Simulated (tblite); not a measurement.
# C11H12: frequency calculation

The run: frequency calculation of C11H12. Method and program: GFN2-xTB harmonic vibrations, gas phase (tblite 0.8.0).

It belongs to a series of runs on one base structure; here: constitutional isomer.

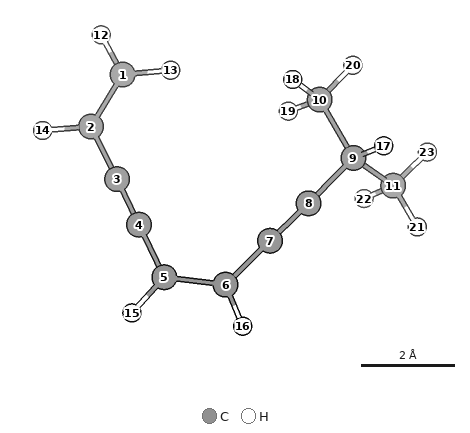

Fig. 1: The structure as given in the input (ball-and-stick view, seen at a tilt; atoms are numbered from 1 in the order of the input).

Results in brief

- outcome: converged
- total energy: −802.7413 eV
- zero-point energy: 116.2320 kcal/mol
- hardware: 2 CPU threads, shared host
- wall time: 1.7 s (CPU time 3.4 s)
- peak memory: 0.18 GiB

Input file
```
{"job": {"kind": "ir", "xc": "GFN2-xTB", "basis": "xTB"}, "charge": 0, "multiplicity": 1}
C      2.830480     1.977233     0.670646
C      3.384776     0.791423     0.914239
C      2.768582    -0.429188     0.594698
C      2.250091    -1.487593     0.319131
C      1.651299    -2.710528    -0.005041
C      0.364300    -2.825454    -0.382748
C     -0.510171    -1.731292    -0.471268
C     -1.267745    -0.797312    -0.544400
C     -2.154784     0.350242    -0.581021
C     -1.341889     1.633460    -0.390351
C     -3.226416     0.211760     0.504905
H      3.330362     2.896628     0.923350
H      1.861437     2.058882     0.207198
H      4.362028     0.716820     1.378277
H      2.280529    -3.589679     0.062121
H     -0.049898    -3.795871    -0.626385
H     -2.646157     0.378360    -1.562478
H     -0.604585     1.737320    -1.183859
H     -0.820926     1.605183     0.564814
H     -1.997495     2.501867    -0.406555
H     -3.803966    -0.698347     0.359017
H     -2.761264     0.170131     1.487512
H     -3.903339     1.062940     0.475021
```

The first line tells a small driver script what to run in tblite; the rest is the geometry in Å.

Command:
```bash
OMP_NUM_THREADS=2 python <driver script> task.json out
```

What the program printed
```
mode    cm-1     km/mol
  1      18.9      0.01
  2      41.6      0.08
  3      48.7      0.06
  4      81.8      0.65
  5      97.0      0.18
  6     136.6      0.56
  7     163.1      1.50
  8     196.6      0.01
  9     203.0      0.23
 10     228.0      1.78
 11     251.4      0.26
 12     310.8      0.37
 13     329.8      0.52
 14     364.1      0.36
 15     462.3      0.03
 16     477.2      0.79
 17     484.3      0.29
 18     499.5      0.02
 19     614.2      1.34
 20     646.6      0.14
 21     718.6      4.29
 22     766.3     12.86
 23     818.1      8.91
 24     872.0     11.13
 25     876.7      0.32
 26     928.4      3.56
 27     947.4      4.02
 28     984.0      0.36
 29     989.4     16.42
 30    1022.7      2.26
 31    1064.5      9.91
 32    1131.0      3.11
 33    1142.4      2.16
 34    1170.9      2.88
 35    1199.2      2.23
 36    1217.2      2.50
 37    1279.3      2.53
 38    1284.9      1.03
 39    1313.8      4.35
 40    1370.7      2.73
 41    1401.6      1.31
 42    1409.7      3.15
 43    1414.8      0.65
 44    1489.5      1.35
 45    1495.5      0.66
 46    1497.9      2.92
 47    1506.9      5.21
 48    1590.9      5.21
 49    1651.6      4.66
 50    2299.9      3.64
 51    2351.8     53.14
 52    2895.1     54.98
 53    3025.8     35.04
 54    3026.1     21.83
 55    3029.7     22.82
 56    3031.6     87.78
 57    3034.8     11.08
 58    3035.6     13.09
 59    3037.0     53.37
 60    3041.1     27.48
 61    3046.5     78.67
 62    3105.2     11.83
 63    3133.6     48.61
```

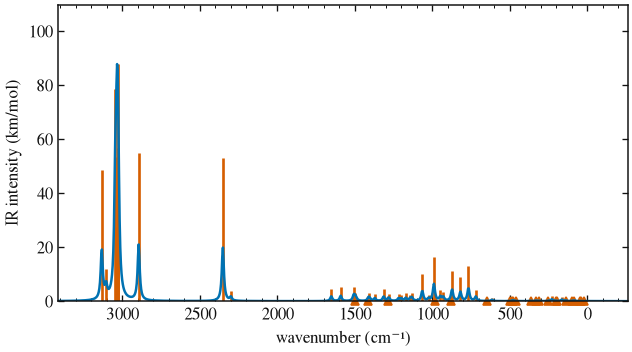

Fig. 2: Harmonic infrared spectrum, unscaled: sticks (degenerate modes added up, dark ones marked on the axis) with a Lorentzian envelope of 16 cm⁻¹ full width, scaled to the tallest stick. 63 modes from 19 to 3134 cm⁻¹, none imaginary. The strongest line is at 3032 cm⁻¹ (88 km/mol).

Hardware: 2 threads of Intel Xeon Platinum 8259CL. The machine was shared with other jobs.
